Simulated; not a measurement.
# SrNbB2: from a guess to a relaxed structure

The task: take a trial cell of SrNbB2 to zero force and stress.

Program: an electronic-structure code. Level of theory: DFT PBE, scalar-relativistic, plane waves, PAW. These are calculated values, not measurements.

## 1. Starting point

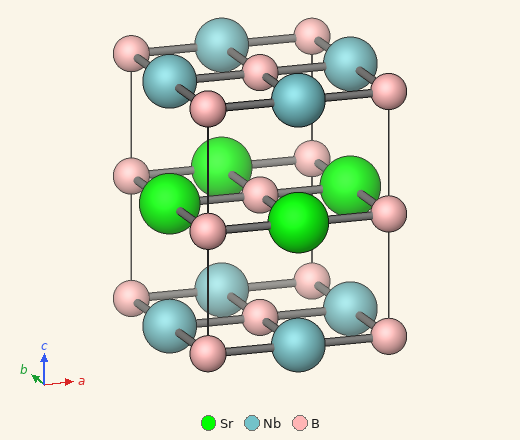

The starting structure, seen slightly off an axis (strontium green, niobium teal, boron pink). Atoms on the faces are drawn again on the opposite ones. The cell drawn here is the conventional one.

Structure file:

```xyz
4
Lattice="2.2710 -2.6364 0.0000 2.2710 2.6364 0.0000 0.0000 0.0000 5.9937" Properties=species:S:1:pos:R:3 pbc="T T T"
Sr    2.2710    0.0000    2.9969
Nb    2.2710    0.0000    0.0000
B     0.0000    0.0000    2.9969
B     0.0000    0.0000    0.0000
```

A structure generator made this guess: random cell by space group and Wyckoff sites (Cmmm, No. 65). Its size is a rough estimate.

## 2. The guess as it stands, on a coarse mesh

The input, input.yaml:

```yaml
crystal:
  lattice:
    - [2.27096057, -2.63637148, 0.0]
    - [2.27096057, 2.63637148, 0.0]
    - [0.0, 0.0, 5.99371488]
  atoms:
    - { symbol: Sr, position: [0.5, 0.5, 0.5] }
    - { symbol: Nb, position: [0.5, 0.5, 0.0] }
    - { symbol: B, position: [0.0, 0.0, 0.5] }
    - { symbol: B, position: [0.0, 0.0, 0.0] }
basis:
  ecutwfc: 420
kpoints:
  mp_grid: { grid: [6, 6, 4] }
hamiltonian:
  xc: pbe
scf:
  occupations: { method: gaussian, width: 0.1 }
  lower_state_search: "off"
output:
  forces: true
  stress: true
  eigenvalues: true
```

Launch:

```bash
$ dft run input.yaml --threads 1 --pin off --max-ram 2560MiB --backend cpu --events-out ev --progress --plain --runs-dir out
```

What it wrote, shortened:

```text
Warning: RAYON_NUM_THREADS=1 ignored (pool sized by the plan → 1); use --threads N
[...]
Pseudopotentials: kind: paw
Pseudopotential: Sr, paw, valence charge 10, recommended cutoff 420 eV (normal), Sr.paw
Pseudopotential: Nb, paw, valence charge 13, recommended cutoff 420 eV (normal), Nb.paw
Pseudopotential: B, paw, valence charge 3, recommended cutoff 420 eV (normal), B.paw
Functional definition: PBE
[...]
Crystal: 4 atoms, lattice volume = 71.770 Å³
Basis set: ecut = 420 eV, 1407 PW (Γ), exchange–correlation on 48×48×90 points (8 copies of the dense FFT grid, shifted against one another)
Bands: 19, of which v1, the nominal top of the filled ones, is band 15 counted from 1 (14 counted from 0)
Symmetry: 8 space group operations
Space group: Cmmm (ITA 65), of the structure as read, at distance tolerance 4.2e-5 Å
k-points: 39 of 144
[...]
SCF iter   1: F=—  HF=-8401.252160 eV  |F-HF|=—  |Δ(HF+E_count)|=         —  Δρ=1.80e-2  dr2=1.15e0  ethr=1.77e-3  ⟨swp⟩=6.4  Hψ=4486  notcnv=0
[...]
SCF iter   8: F=-8401.156734 eV  HF=-8401.156734 eV  |F-HF|=5.92e-8  |Δ(HF+E_count)|=   6.97e-9  Δρ=5.56e-6  dr2=6.82e-8  ethr=3.45e-10  ⟨swp⟩=7.1  Hψ=3414  notcnv=0
[...]
SCF converged after 8 iterations
Free energy (F): -8401.156734 eV
[...]
E sigma→0 (E₀):  -8401.145127 eV
Entropy (-TS):   -0.023214 eV (-5.804 meV/atom)
Fermi energy:    9.661800 eV
[...]
--- Forces (eV/Å), atoms counted from 1 ---
  atom   1  Sr     0.00000000     0.00000000     0.00000000
  atom   2  Nb     0.00000000     0.00000000     0.00000000
  atom   3  B      0.00000000     0.00000000     0.00000000
  atom   4  B      0.00000000     0.00000000     0.00000000
[...]
--- Stress (GPa, compression-positive) ---
       19.321885       0.000000       0.000000
        0.000000      -9.173082       0.000000
        0.000000       0.000000       3.567964
  P = ⅓ Tr σ = 4.5723 GPa (45.723 kbar)
--- Band table (eV; the first three rows and the last of 39) ---
  k-point 0: bands = ["-45.1746", "-24.4084", "-21.4513", "-21.1016", "-21.0400", "-6.7515", "-6.6718", "-6.0606", "1.8549", "3.8875", "7.6777", "8.6620", "8.7668", "10.4816", "10.8802", "11.0537", "11.2007", "11.6944", "12.0444"]
[...]
```

It took 2.6 s on 1 thread of Arm Neoverse V2, shared host; peak memory 0.34 GiB.

The probe gives pressure 4.6 GPa, largest force 0.00 eV/Å, gap on this mesh none (metal). A cheap, loose relaxation comes first.

## 3. Rough relaxation on the coarse mesh

input.yaml, as its differences from that of step 2:

```diff
@@ -23 +23,6 @@
   eigenvalues: true
+relax:
+  adjacent_minimum: "off"
+  f_tol: 0.04
+  max_steps: 70
+  cell: { stress_tol: 0.4 }
```

Launch:

```bash
$ dft run input.yaml --threads 1 --pin off --max-ram 2560MiB --backend cpu --events-out ev --progress --plain --runs-dir out
```

What it wrote:

```text
Warning: RAYON_NUM_THREADS=1 ignored (pool sized by the plan → 1); use --threads N
Engine: dft, aarch64-unknown-linux-gnu
[... 5 set-up lines as earlier in the session ...]
  parameter kappa = 0.804
  parameter beta = 0.06672455060314922
  exchange = pbe_x(kappa = kappa, mu = beta*pi^2/3)
  correlation = pbe_c(beta = beta)
Crystal: 4 atoms, lattice volume = 71.770 Å³
Basis set: ecut = 420 eV, 1407 PW (Γ), exchange–correlation on 48×48×90 points (8 copies of the dense FFT grid, shifted against one another)
Bands: 19, of which v1, the nominal top of the filled ones, is band 15 counted from 1 (14 counted from 0)
[... 2 set-up lines as earlier in the session ...]
k-points: 39 of 144
Non-local potential: Sr, projectors of the file, l = 0: 3, l = 1: 2, l = 2: 2
Non-local potential: Nb, projectors of the file, l = 0: 3, l = 1: 2, l = 2: 2, l = 3: 1
Non-local potential: B, projectors of the file, l = 0: 2, l = 1: 2, l = 2: 1
PAW form: soft (Blöchl's): semilocal exchange-correlation on the pseudo side does not see the compensation charge
PAW one-centre angular grid: Sr, 110 points (default); XC on 64 Gauss nodes
PAW one-centre angular grid: Nb, 590 points (default); XC on 64 Gauss nodes
PAW one-centre angular grid: B, 110 points (default); XC on 64 Gauss nodes
Initial density: superposition of atomic densities (neutral atoms: chi_scale 0, normalization atom), corrected by the library's trained network
Initial wavefunctions: pseudopotential atomic-orbital guess
Functional: x = pbe(κ = 0.804, μ = 0.2195149727645171), c = pbe(β = 0.06672455060314922)
SCF iter   1: F=—  HF=-8401.252158 eV  |F-HF|=—  |Δ(HF+E_count)|=         —  Δρ=1.80e-2  dr2=1.15e0  ethr=1.77e-3  ⟨swp⟩=6.4  Hψ=4488  notcnv=0
preconditioner: auto → Kerker (q_TF=auto, 2.346 Å⁻¹)  [metal: Δε(μ)=0.040 eV  Ē_g=8.388 eV  σ=0.100 eV  W_gap=0.22  n_scr=16 (ndim 8)  ℏωp=19.1 eV  f_vac=0.000  D(μ)=4.26/eV (n_scr^D=42)]
SCF iter   2: F=—  HF=-8401.176309 eV  |F-HF|=—  |Δ(HF+E_count)|=   7.58e-2  Δρ=8.01e-3  dr2=2.32e-1  ethr=1.77e-3  ⟨swp⟩=1.0  Hψ=1053  notcnv=0
SCF iter   3: F=—  HF=-8401.157204 eV  |F-HF|=—  |Δ(HF+E_count)|=   1.91e-2  Δρ=2.07e-3  dr2=3.14e-3  ethr=7.99e-4  ⟨swp⟩=1.2  Hψ=792  notcnv=0  defer=1
SCF iter   4: F=—  HF=-8401.156853 eV  |F-HF|=—  |Δ(HF+E_count)|=   3.50e-4  Δρ=7.14e-4  dr2=1.61e-3  ethr=1.08e-5  ⟨swp⟩=2.1  Hψ=1022  notcnv=0  defer=1
SCF iter   5: F=—  HF=-8401.156740 eV  |F-HF|=—  |Δ(HF+E_count)|=   1.13e-4  Δρ=1.86e-4  dr2=6.94e-5  ethr=5.54e-6  ⟨swp⟩=1.1  Hψ=734  notcnv=0  defer=1
SCF iter   6: F=—  HF=-8401.156734 eV  |F-HF|=—  |Δ(HF+E_count)|=   6.04e-6  Δρ=4.43e-5  dr2=3.38e-6  ethr=2.39e-7  ⟨swp⟩=1.2  Hψ=751  notcnv=0  defer=3
SCF iter   7: F=—  HF=-8401.156734 eV  |F-HF|=—  |Δ(HF+E_count)|=   2.52e-7  Δρ=1.40e-5  dr2=4.04e-7  ethr=1.17e-8  ⟨swp⟩=2.1  Hψ=967  notcnv=0  defer=3
SCF iter   8: F=-8401.156734 eV  HF=-8401.156734 eV  |F-HF|=5.98e-8  |Δ(HF+E_count)|=   6.20e-9  Δρ=5.59e-6  dr2=6.90e-8  ethr=3.45e-10  ⟨swp⟩=7.0  Hψ=3396  notcnv=0
SCF 1 converged in 8 iterations: F = -8401.156734 eV  dr2 = 6.90e-8
relax step   1: F+E_penalty+E_count = -8401.15673382 eV  Δ(F+E_penalty+E_count) = +0.000e0 eV  max|allowed force component| = 1.893e-29 eV/Å  Δτ_max = 0.0000 Å  P = +4.572 GPa  Ω = 71.770 Å³  (8 SCF iters, dr2 threshold 1.00e-7 eV, accepted)
Crystal: 4 atoms, lattice volume = 73.252 Å³
Basis set: ecut = 420 eV, 1439 PW (Γ), exchange–correlation on 48×48×90 points (8 copies of the dense FFT grid, shifted against one another)
Initial density: handed on by an earlier stage of this run
Initial wavefunctions: those handed on with the density
iter 1 solved again at ethr=6.57e-4 eV; its pass at ethr=3.10e-3 eV (dr2=1.91e-1 eV) is discarded
SCF iter   1: F=—  HF=-8401.630333 eV  |F-HF|=—  |Δ(HF+E_count)|=         —  Δρ=9.76e-3  dr2=1.91e-1  ethr=6.57e-4  ⟨swp⟩=1.0  Hψ=5174  notcnv=0
preconditioner: auto → Kerker (q_TF=auto, 2.338 Å⁻¹)  [metal: Δε(μ)=0.012 eV  Ē_g=8.378 eV  σ=0.100 eV  W_gap=0.07  n_scr=16 (ndim 8)  ℏωp=18.9 eV  f_vac=0.000  D(μ)=4.88/eV (n_scr^D=46)]
SCF iter   2: F=—  HF=-8401.617393 eV  |F-HF|=—  |Δ(HF+E_count)|=   1.29e-2  Δρ=5.07e-3  dr2=3.67e-2  ethr=6.57e-4  ⟨swp⟩=1.0  Hψ=741  notcnv=0
SCF iter   3: F=—  HF=-8401.613234 eV  |F-HF|=—  |Δ(HF+E_count)|=   4.16e-3  Δρ=1.01e-3  dr2=1.11e-3  ethr=1.27e-4  ⟨swp⟩=1.0  Hψ=741  notcnv=0
SCF iter   4: F=—  HF=-8401.613107 eV  |F-HF|=—  |Δ(HF+E_count)|=   1.27e-4  Δρ=1.89e-4  dr2=2.47e-5  ethr=3.82e-6  ⟨swp⟩=1.7  Hψ=914  notcnv=0
SCF iter   5: F=—  HF=-8401.613098 eV  |F-HF|=—  |Δ(HF+E_count)|=   9.05e-6  Δρ=4.87e-5  dr2=2.48e-6  ethr=8.52e-8  ⟨swp⟩=2.5  Hψ=1259  notcnv=0
SCF iter   6: F=-8401.613098 eV  HF=-8401.613098 eV  |F-HF|=1.48e-8  |Δ(HF+E_count)|=   2.84e-8  Δρ=1.33e-5  dr2=1.09e-7  ethr=1.38e-9  ⟨swp⟩=6.9  Hψ=3673  notcnv=0
SCF 2 converged in 6 iterations: F = -8401.613098 eV  dr2 = 1.09e-7
relax step   2: F+E_penalty+E_count = -8401.61309778 eV  Δ(F+E_penalty+E_count) = -4.564e-1 eV  max|allowed force component| = 4.999e-29 eV/Å  Δτ_max = 0.0000 Å  P = +2.569 GPa  Ω = 73.252 Å³  energy of the carried Pulay correction = -2.805e-4 eV  (6 SCF iters, dr2 threshold 4.00e-7 eV, accepted)
Crystal: 4 atoms, lattice volume = 75.018 Å³
Basis set: ecut = 420 eV, 1453 PW (Γ), exchange–correlation on 48×48×90 points (8 copies of the dense FFT grid, shifted against one another)
iter 1 solved again at ethr=3.29e-4 eV; its pass at ethr=3.10e-3 eV (dr2=9.53e-2 eV) is discarded
SCF iter   1: F=—  HF=-8401.705908 eV  |F-HF|=—  |Δ(HF+E_count)|=         —  Δρ=7.11e-3  dr2=9.54e-2  ethr=3.29e-4  ⟨swp⟩=1.0  Hψ=5052  notcnv=0
preconditioner: auto → Kerker (q_TF=auto, 2.329 Å⁻¹)  [metal: Δε(μ)=0.046 eV  Ē_g=8.308 eV  σ=0.100 eV  W_gap=0.24  n_scr=16 (ndim 8)  ℏωp=18.7 eV  f_vac=0.000  D(μ)=4.59/eV (n_scr^D=46)]
SCF iter   2: F=—  HF=-8401.698593 eV  |F-HF|=—  |Δ(HF+E_count)|=   7.32e-3  Δρ=3.51e-3  dr2=1.79e-2  ethr=3.29e-4  ⟨swp⟩=1.0  Hψ=741  notcnv=0
SCF iter   3: F=—  HF=-8401.696342 eV  |F-HF|=—  |Δ(HF+E_count)|=   2.25e-3  Δρ=7.56e-4  dr2=7.42e-4  ethr=6.17e-5  ⟨swp⟩=1.1  Hψ=743  notcnv=0
SCF iter   4: F=—  HF=-8401.696283 eV  |F-HF|=—  |Δ(HF+E_count)|=   5.86e-5  Δρ=1.56e-4  dr2=2.46e-5  ethr=2.56e-6  ⟨swp⟩=1.4  Hψ=803  notcnv=0
SCF iter   5: F=—  HF=-8401.696281 eV  |F-HF|=—  |Δ(HF+E_count)|=   1.91e-6  Δρ=4.64e-5  dr2=2.01e-6  ethr=8.48e-8  ⟨swp⟩=2.7  Hψ=1246  notcnv=0
SCF iter   6: F=-8401.696281 eV  HF=-8401.696281 eV  |F-HF|=2.18e-9  |Δ(HF+E_count)|=   1.25e-7  Δρ=7.62e-6  dr2=4.11e-8  ethr=1.38e-9  ⟨swp⟩=6.6  Hψ=3589  notcnv=0
SCF 3 converged in 6 iterations: F = -8401.696281 eV  dr2 = 4.11e-8
relax step   3: F+E_penalty+E_count = -8401.69628139 eV  Δ(F+E_penalty+E_count) = -8.318e-2 eV  max|allowed force component| = 5.473e-29 eV/Å  Δτ_max = 0.0000 Å  P = +0.985 GPa  Ω = 75.018 Å³  energy of the carried Pulay correction = -7.354e-4 eV  (6 SCF iters, dr2 threshold 4.00e-7 eV, accepted)
Crystal: 4 atoms, lattice volume = 75.953 Å³
Basis set: ecut = 420 eV, 1473 PW (Γ), exchange–correlation on 48×48×90 points (8 copies of the dense FFT grid, shifted against one another)
iter 1 solved again at ethr=2.48e-4 eV; its pass at ethr=3.10e-3 eV (dr2=7.19e-2 eV) is discarded
SCF iter   1: F=—  HF=-8401.708513 eV  |F-HF|=—  |Δ(HF+E_count)|=         —  Δρ=5.13e-3  dr2=7.28e-2  ethr=2.48e-4  ⟨swp⟩=1.1  Hψ=4363  notcnv=0
preconditioner: auto → Kerker (q_TF=auto, 2.324 Å⁻¹)  [metal: Δε(μ)=0.023 eV  Ē_g=8.270 eV  σ=0.100 eV  W_gap=0.13  n_scr=16 (ndim 8)  ℏωp=18.6 eV  f_vac=0.000  D(μ)=4.42/eV (n_scr^D=38)]
SCF iter   2: F=—  HF=-8401.704187 eV  |F-HF|=—  |Δ(HF+E_count)|=   4.33e-3  Δρ=1.74e-3  dr2=8.41e-3  ethr=2.48e-4  ⟨swp⟩=1.0  Hψ=741  notcnv=0
SCF iter   3: F=—  HF=-8401.703597 eV  |F-HF|=—  |Δ(HF+E_count)|=   5.89e-4  Δρ=5.80e-4  dr2=3.53e-4  ethr=2.90e-5  ⟨swp⟩=1.0  Hψ=741  notcnv=0
SCF iter   4: F=—  HF=-8401.703576 eV  |F-HF|=—  |Δ(HF+E_count)|=   2.08e-5  Δρ=1.13e-4  dr2=1.37e-5  ethr=1.22e-6  ⟨swp⟩=2.1  Hψ=885  notcnv=0
SCF iter   5: F=—  HF=-8401.703575 eV  |F-HF|=—  |Δ(HF+E_count)|=   1.19e-6  Δρ=3.90e-5  dr2=1.25e-6  ethr=4.71e-8  ⟨swp⟩=2.0  Hψ=960  notcnv=0
SCF iter   6: F=-8401.703575 eV  HF=-8401.703575 eV  |F-HF|=1.05e-8  |Δ(HF+E_count)|=   3.34e-8  Δρ=8.14e-6  dr2=5.26e-8  ethr=1.38e-9  ⟨swp⟩=6.5  Hψ=3600  notcnv=0
SCF 4 converged in 6 iterations: F = -8401.703575 eV  dr2 = 5.26e-8
relax step   4: F+E_penalty+E_count = -8401.70357520 eV  Δ(F+E_penalty+E_count) = -7.294e-3 eV  max|allowed force component| = 1.933e-29 eV/Å  Δτ_max = 0.0000 Å  P = -0.047 GPa  Ω = 75.953 Å³  energy of the carried Pulay correction = -1.090e-3 eV  (6 SCF iters, dr2 threshold 4.00e-7 eV, accepted)
Initial wavefunctions: pseudopotential atomic-orbital guess (no wavefunctions were taken with the density)
iter 1 solved again at ethr=8.31e-7 eV; its pass at ethr=3.10e-3 eV (dr2=2.41e-4 eV) is discarded
SCF iter   1: F=—  HF=-8401.707093 eV  |F-HF|=—  |Δ(HF+E_count)|=         —  Δρ=1.81e-4  dr2=6.39e-6  ethr=8.31e-7  ⟨swp⟩=3.1  Hψ=6451  notcnv=0
preconditioner: auto → Kerker (q_TF=auto, 2.324 Å⁻¹)  [metal: Δε(μ)=0.039 eV  Ē_g=8.277 eV  σ=0.100 eV  W_gap=0.21  n_scr=16 (ndim 8)  ℏωp=18.6 eV  f_vac=0.000  D(μ)=4.97/eV (n_scr^D=46)]
SCF iter   2: F=—  HF=-8401.707110 eV  |F-HF|=—  |Δ(HF+E_count)|=   1.66e-5  Δρ=9.66e-5  dr2=1.04e-6  ethr=2.20e-8  ⟨swp⟩=2.0  Hψ=960  notcnv=0
SCF iter   3: F=—  HF=-8401.707119 eV  |F-HF|=—  |Δ(HF+E_count)|=   8.48e-6  Δρ=1.21e-5  dr2=1.84e-8  ethr=3.60e-9  ⟨swp⟩=2.1  Hψ=1016  notcnv=0
iter 4 did not close the SCF: its close was put off for the readings that it lacked (scf_convergence_deferred on its scf_iter line)
SCF iter   4: F=-8401.707119 eV  HF=-8401.707119 eV  |F-HF|=1.42e-9  |Δ(HF+E_count)|=   1.05e-7  Δρ=1.68e-6  dr2=2.53e-9  ethr=6.35e-11  ⟨swp⟩=2.1  Hψ=1140  notcnv=0
iter 5 did not close the SCF: its close was put off for the readings that it lacked (scf_convergence_deferred on its scf_iter line)
SCF iter   5: F=-8401.707119 eV  HF=-8401.707119 eV  |F-HF|=7.09e-11  |Δ(HF+E_count)|=  1.31e-10  Δρ=3.69e-7  dr2=1.42e-10  ethr=8.72e-12  ⟨swp⟩=1.3  Hψ=848  notcnv=0
SCF iter   6: F=-8401.707119 eV  HF=-8401.707119 eV  |F-HF|=9.09e-12  |Δ(HF+E_count)|=  7.28e-12  Δρ=1.18e-7  dr2=1.70e-11  ethr=1.00e-12  ⟨swp⟩=2.5  Hψ=2388  notcnv=0
SCF 5 converged in 6 iterations: F = -8401.707119 eV  dr2 = 1.70e-11
relax step   5: F+E_penalty+E_count = -8401.70711863 eV  Δ(F+E_penalty+E_count) = -3.543e-3 eV  max|allowed force component| = 9.861e-31 eV/Å  Δτ_max = 0.0000 Å  P = -0.005 GPa  Ω = 75.953 Å³  stress off target by 1.62e-2 GPa  SCF on the basis re-selected at this cell (its energy is not comparable with the rows above)  (6 SCF iters)
basis re-selected at this cell: Δ(F+E_penalty+E_count) = -3.543e-3 eV, ΔP = +0.042 GPa vs the last step (what re-selecting the basis moved, of the pressure what is left beyond the Pulay correction that the steps carried, after the strain that the cell walked since its last selection, with what the two solves' SCF thresholds leave and, on support functions, any second-order correction that the steps lacked; it is no measure of the basis error at this ecutwfc). This SCF's stress stands 1.62e-2 GPa from its target on what of the cell is left free (relax.cell.stress_tol is 4.00e-1 GPa) and its largest allowed force component is 9.86e-31 eV/Å (relax.f_tol is 4.00e-2 eV/Å): within both
SCF converged after 6 iterations
Free energy (F): -8401.707119 eV
Harris-Foulkes:  -8401.707119 eV  (|F-HF|=9.09e-12)
Internal energy: -8401.682263 eV  (E = F + TS)
E sigma→0 (E₀):  -8401.694691 eV
Entropy (-TS):   -0.024855 eV (-6.214 meV/atom)
Fermi energy:    8.905026 eV
--- Per-component energies (eV) ---
  E_band       = -235.511243
  E_kinetic    = 718.634971
  E_local      = -1728.639530  (includes V_loc(G=0)·N_el)
  E_nonlocal   = 351.134147
  E_hartree    = 509.124198
  E_xc         = -406.375003
  E_vxc        = -442.443390  (∫ρ·V_xc dr)
  E_paw        = -5924.704544  (= ΣΔE_a)
  E_vpaw       = -152.445760  (= ΣTr[D̂ρ^β])
  E_aug_tail   = 0.000003  (compensation charges beyond the density's cutoff)
  E_ewald      = -1920.856504
  E_smearing   = -0.024855  (= −TS)
  E_closure    = 0.000000  (closes the sum)
  Σ components = -8401.707119   (vs F -8401.707119, Δ=0.00e0)
--- Forces (eV/Å), atoms counted from 1 ---
  atom   1  Sr     0.00000000    -0.00000000     0.00000000
  atom   2  Nb     0.00000000    -0.00000000     0.00000000
  atom   3  B      0.00000000     0.00000000     0.00000000
  atom   4  B      0.00000000     0.00000000     0.00000000
  max |Σ_I F_I| component: 2.37e-30 eV/Å
--- Stress (GPa, compression-positive) ---
        0.015958       0.000000       0.000000
        0.000000      -0.016172       0.000000
        0.000000       0.000000      -0.014566
  P = ⅓ Tr σ = -0.0049 GPa (-0.049 kbar)
--- Band table (eV; the first three rows and the last of 39) ---
  k-point 0: bands = ["-45.9907", "-25.1444", "-22.2317", "-21.8483", "-21.8482", "-7.3729", "-7.0950", "-7.0943", "1.3438", "3.0494", "7.0716", "8.0437", "8.0764", "10.0898", "10.0901", "10.7037", "10.7873", "10.9374", "10.9383"]
  k-point 1: bands = ["-45.9907", "-25.1472", "-22.2263", "-21.8483", "-21.8482", "-7.3990", "-7.0955", "-7.0948", "1.5317", "2.7096", "7.5941", "8.0998", "8.3298", "10.1536", "10.1539", "10.7052", "10.7170", "11.0334", "11.0342"]
  k-point 2: bands = ["-45.9907", "-25.1499", "-22.2208", "-21.8483", "-21.8482", "-7.4249", "-7.0960", "-7.0953", "1.9333", "2.1785", "8.1241", "8.3729", "8.5261", "10.2172", "10.2174", "10.6473", "10.7068", "11.0036", "11.2517"]
  k-point 38: bands = ["-45.9730", "-24.9980", "-22.1960", "-21.9739", "-21.9737", "-7.8508", "-7.8504", "-7.2048", "2.8740", "3.2291", "8.3441", "8.3453", "8.6060", "8.6067", "9.9536", "10.2754", "10.6962", "10.6977", "11.1944"]
--- Relaxed structure (4 steps of the walk, 4 accepted, 1 SCFs on fresh bases) ---
  F+E_penalty+E_count = -8401.70711863 eV   max|allowed force component| = 9.861e-31 eV/Å   (the final SCF, on the basis selected at the relaxed cell)
  cell:  # Å, volume = 75.9531 Å³
    - [2.4649199932311925, -2.465302724135464, 0.0]
    - [2.4649199932311925, 2.465302724135464, 0.0]
    - [0.0, 0.0, 6.249457074636074]
  atoms:
    - { symbol: Sr, position: [0.49999999999999994, 0.49999999999999994, 0.5000000000000001] }
    - { symbol: Nb, position: [0.49999999999999994, 0.49999999999999994, 0.0] }
    - { symbol: B, position: [8.056649997969247e-34, 8.056649997969247e-34, 0.5000000000000001] }
    - { symbol: B, position: [-7.208581577130378e-34, -7.208581577130378e-34, 0.0] }
```

Run time: 14 s. Hardware: 1 thread of Arm Neoverse V2, shared host; peak memory 0.36 GiB.

The steps of the relaxation:

```
step  energy from step 1 (eV/cell)  largest force component (eV/Å)  pressure (GPa)  volume (Å³)
   1                        0.0000                          0.0000            4.57        71.77
   2                       -0.4564                          0.0000            2.57        73.25
   3                       -0.5395                          0.0000            0.99        75.02
   4                       -0.5468                          0.0000           -0.05        75.95
   5                       -0.5504                          0.0000            0.00        75.95
```

Step 1 is the start. Step 5 repeats the geometry before it on a plane-wave basis chosen anew for that cell, so its energy need not be comparable with the rows above.

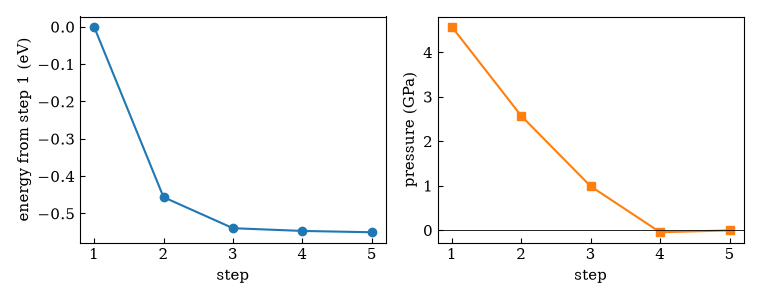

Energy and pressure along the relaxation.

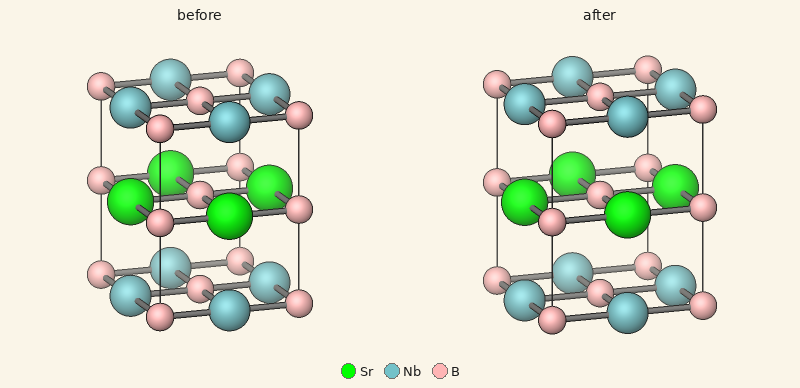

Before and after, at one scale.

Lengths and angles in the start's conventional setting:

|  | before | after | change |
| --- | --- | --- | --- |
| a (Å) | 4.542 | 4.930 | +8.5 % |
| b (Å) | 5.273 | 4.931 | -6.5 % |
| c (Å) | 5.994 | 6.249 | +4.3 % |
| volume (Å³/atom) | 17.94 | 18.99 | +5.8 % |
| shortest distance (Å) | 2.271 | 2.465 | +8.5 % |
| space group (0.01 Å) | Cmmm | P4/mmm | changed |

Forces and stress were held to the start's 8 operations: a distortion of lower symmetry was not tested.

(Part 1 of 2 ends here.)
